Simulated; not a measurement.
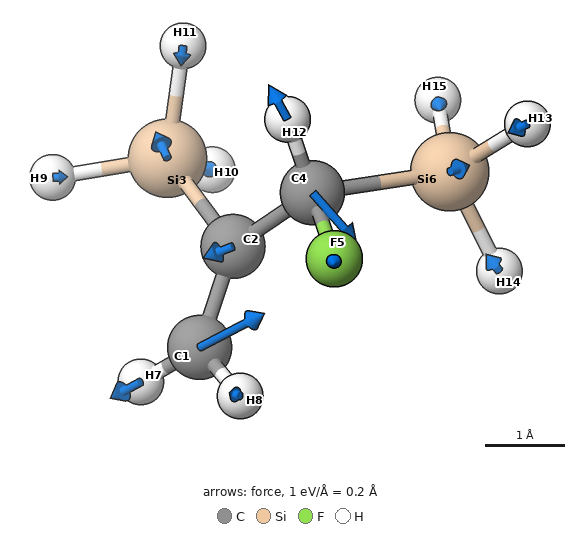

Starting geometry of C$_{3}$H$_{9}$FSi$_{2}$ with the computed forces as blue arrows. The picture is a ball-and-stick view, seen at a tilt.

The run prepares the start of a later molecular dynamics calculation, from a guessed geometry.

These are results of UKS PBE0-D4/STO-3G, not measurements.

Input
```yaml
crystal:
  periodic: [false, false, false]
  atoms:
    - { symbol: C, position_ang: [0.1075, -1.5182, -1.3965] }
    - { symbol: C, position_ang: [0.3607, -0.5357, -0.4935] }
    - { symbol: Si, position_ang: [1.5332, -0.8699, 0.8851] }
    - { symbol: C, position_ang: [-0.1045, 0.8982, -0.573] }
    - { symbol: F, position_ang: [-0.6661, 1.1169, -1.8467] }
    - { symbol: Si, position_ang: [-1.5595, 1.3573, 0.63] }
    - { symbol: H, position_ang: [0.4932, -2.4786, -1.3744] }
    - { symbol: H, position_ang: [-0.5771, -1.2356, -2.2399] }
    - { symbol: H, position_ang: [2.6762, -1.718, 0.46] }
    - { symbol: H, position_ang: [0.8482, -1.5446, 2.0292] }
    - { symbol: H, position_ang: [2.0984, 0.4207, 1.4078] }
    - { symbol: H, position_ang: [0.6605, 1.612, -0.4259] }
    - { symbol: H, position_ang: [-2.0359, 2.7825, 0.4357] }
    - { symbol: H, position_ang: [-2.7743, 0.4711, 0.492] }
    - { symbol: H, position_ang: [-1.0822, 1.1911, 2.0395] }
magnetization:
  spin_polarized: true
basis:
  gaussian: { orbitals: STO-3G }
hamiltonian:
  xc: pbe0
  dispersion: d4
relax:
  f_tol: 0.02
  max_steps: 40
```

Launched with:
```bash
dft run input.yaml --threads 1 --pin off --max-ram 2048MiB --backend cpu --events-out ev --progress --plain --runs-dir out
```

What follows when this structure is relaxed?

It isn't relaxed: the largest force vector, on C1, is 5.70 eV/Å. The final displacements have little in common with the starting forces (cosine between the two patterns 0.18). The energy falls by 72.7 kJ/mol in 17 accepted moves (18 points after the start). The largest force component goes from 5.2 to 0.018 eV/Å. The line search rejected the trial step at point 9 of the run, counted from 0. The atom that moves furthest after the best rigid fit is H9 (0.53 Å). Largest moves by element: H 0.53 Å, C 0.16 Å, Si 0.12 Å, F 0.12 Å. Near-neighbour distances that change, for instance: Si6–H13 1.515 → 1.443 Å, Si6–H14 1.510 → 1.442 Å, C4–H12 1.057 → 1.118 Å, Si3–H11 1.503 → 1.444 Å. Bond angles that change, for instance: F5–C4–Si6 103.0° → 111.4°, C1–C2–C4 126.5° → 118.8°, C2–C4–H12 114.3° → 107.4°. Among other motions, groups turn about C2–Si3 by about 20°.

Limits of the set-up: STO-3G is a minimal basis, so the numbers are rough.

The PBE0-D4/STO-3G relaxation behind this (15 atoms in its input) took 2 min (wall time) on one thread of Arm Neoverse V1. The host was shared, and the program was a development build.
